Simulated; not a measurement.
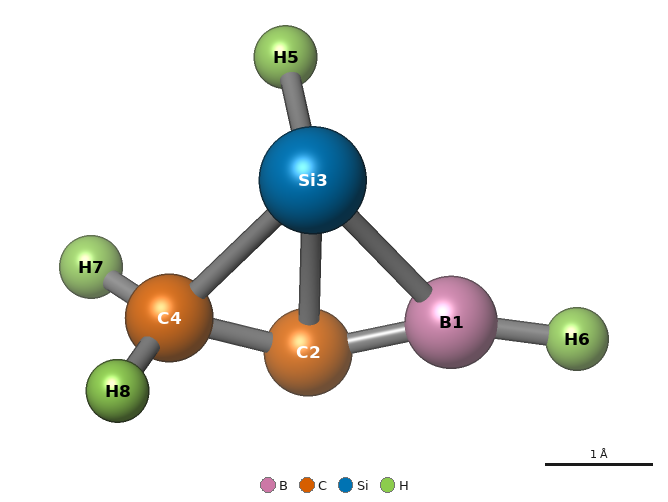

Orthographic view. Depth is shown by fading: the farther an atom, the more it takes the colour of the background. Charge −1, singlet. The geometry was computed by an optimisation with PBE-D4/def2-SVPD. No frequency run is at hand to confirm it as a minimum.

Write a Z-matrix (Å, degrees) in the order of the atom numbers, with these reference atoms: 2 to 1; 3 to 2, 1; 4 to 2, 1, 3; 5 to 3, 4, 2; 6 to 1, 2, 4; 7 to 4, 2, 1; 8 to 4, 7, 2.

```
B  
C    1   1.389
Si   2   2.082   1    74.1
C    2   1.428   1   141.8   3   -10.7
H    3   1.582   4    95.0   2    97.0
H    1   1.203   2   154.6   4   171.3
H    4   1.111   2   119.4   1   119.1
H    4   1.109   7   112.2   2  -146.1
```

Timing: the run behind this (8 atoms in its input) took 11 s of wall time on 2 threads of Intel Xeon 6975P-C. The host was shared, so the time is rough. The program was a development build.
